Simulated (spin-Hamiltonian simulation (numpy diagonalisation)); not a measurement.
# Magnetic moment of Cr³⁺ against temperature and field

Computed from a spin Hamiltonian for Cr³⁺ in a powder, as isolated centres without exchange between them. Spin S = 3/2; g = 1.9900, 1.9869 and 1.9923 along x, y and z; no zero-field splitting. χ is taken as moment over field at 0.1 T.

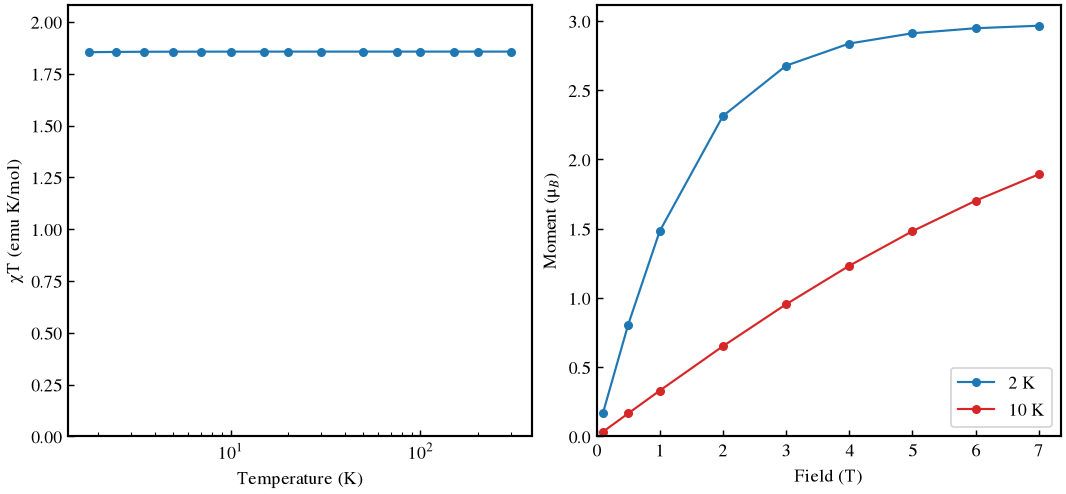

At 300 K χT is 1.857 emu K/mol, an effective moment of 3.85 μ_B. Free spins with S = 3/2 and these g values give the same: N_A μ_B² g² S(S + 1)/3k_B = 1.857. Down to 1.8 K it stays within 1 % of that value: Curie's law holds. At 2 K and 7 T the moment is 2.97 μ_B, close to the saturation value g S = 2.98 μ_B.
